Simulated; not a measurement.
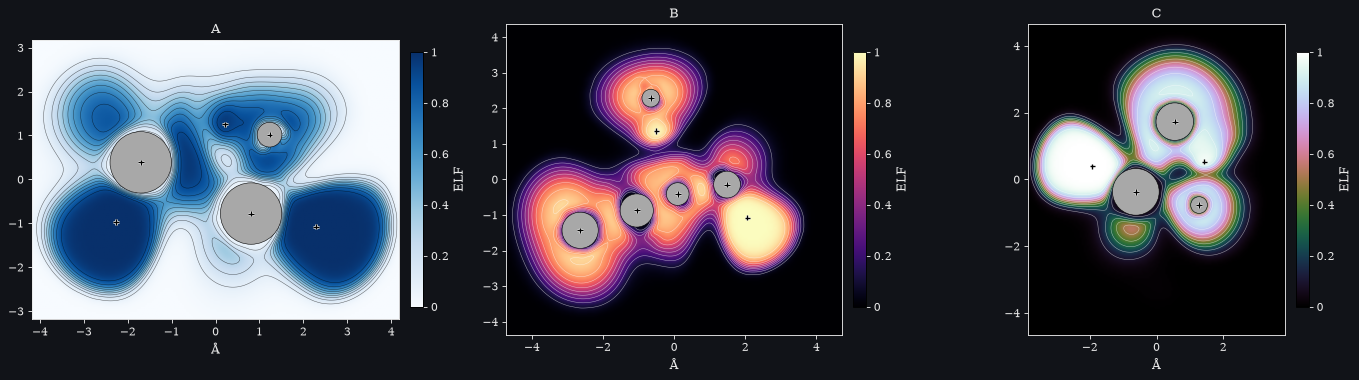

The electron localisation function of 3 systems, each on a plane through atoms (crosses mark nuclei in the plane; grey discs cover the cores).

Theory: RKS PBE0-D4/def2-TZVPP.

System 1: CH₃BClN···HF, the plane of atoms B1, N3 and C4. The product side of a reaction path; geometry: PBE0-D4/def2-TZVP.

```xyz
9

B    -1.3064    0.9427   -0.0595
F     0.5215   -0.3579   -2.3185
N    -0.3391    0.2423    0.2792
C     0.6806   -0.4989    0.9149
H     0.1619   -0.1018   -1.4910
Cl   -2.6027    1.8820   -0.5903
H     1.6664   -0.0967    0.6669
H     0.5602   -0.4672    2.0007
H     0.6576   -1.5447    0.5974
```

System 2: H₅OSi···H₃Si, the plane of atoms H5, Si1 and O7. A transition-state structure; geometry: PBE0-D4/def2-TZVP.

| atom | x (Å) | y (Å) | z (Å) |
| --- | --- | --- | --- |
| Si | -0.9842 | 0.2381 | -0.7384 |
| Si | 0.9915 | -1.0344 | 0.7325 |
| H | -0.5496 | -0.7501 | -1.7542 |
| H | -1.8960 | -0.2701 | 0.3122 |
| H | -1.8321 | 1.2042 | -1.5175 |
| H | 0.6417 | 1.0214 | 0.3761 |
| O | 0.1161 | 1.6495 | -0.2908 |
| H | 1.4045 | -0.8923 | 2.1696 |
| H | 0.1311 | -2.2585 | 0.6973 |
| H | 2.2403 | -1.3947 | -0.0114 |
| H | -0.2633 | 2.4871 | 0.0244 |

System 3: H₇SSi₂···F, the plane of atoms Si1, S7 and H6. A transition-state structure; geometry: PBE0-D4/def2-TZVP.

```xyz
11

Si   -0.6614   -0.0071   -0.6588
F    -0.1284   -1.7490   -0.0052
H    -0.6735    1.2837   -1.4387
H    -1.9438   -0.6146   -1.0830
Si   -0.2518    0.7684    1.5094
H     0.7892   -1.6945   -0.9425
S     1.1700   -0.7513   -2.0284
H    -0.7688   -0.1440    2.5607
H     1.2286    0.8765    1.6653
H    -0.8292    2.1274    1.6953
H     2.0690   -0.0955   -1.2742
```

Q: Which map belongs to which system?

A: Panel A is system 2, H₅OSi···H₃Si: the plane holds Si, H and O. Si2···H6 (2.12 Å): the ELF peaks at about 0.95 between the atoms. Panel B is system 1, CH₃BClN···HF: the plane holds B, F, N, C, H and Cl. N3···H5 (1.87 Å): the ELF dips to about 0.20 between them; by its geometry a hydrogen bond between the two molecules, with no shared pair. Panel C is system 3, H₇SSi₂···F: the plane holds Si, F, H and S. F2···H6 (1.31 Å): the ELF climbs to about 0.90 towards the hydrogen, whose own shell it is.

Time and hardware: 3 timed runs behind this (PBE0-D4/def2-TZVPP; inputs of 9 to 11 atoms) took 2.3 to 3.4 s of wall time each, on 4 threads of Arm Neoverse V1. Launch command: `dft run in.yaml --threads 4 --pin off --events-out ev --progress --plain --max-ram 9574MiB`. The hosts were shared, and the program was a development build.
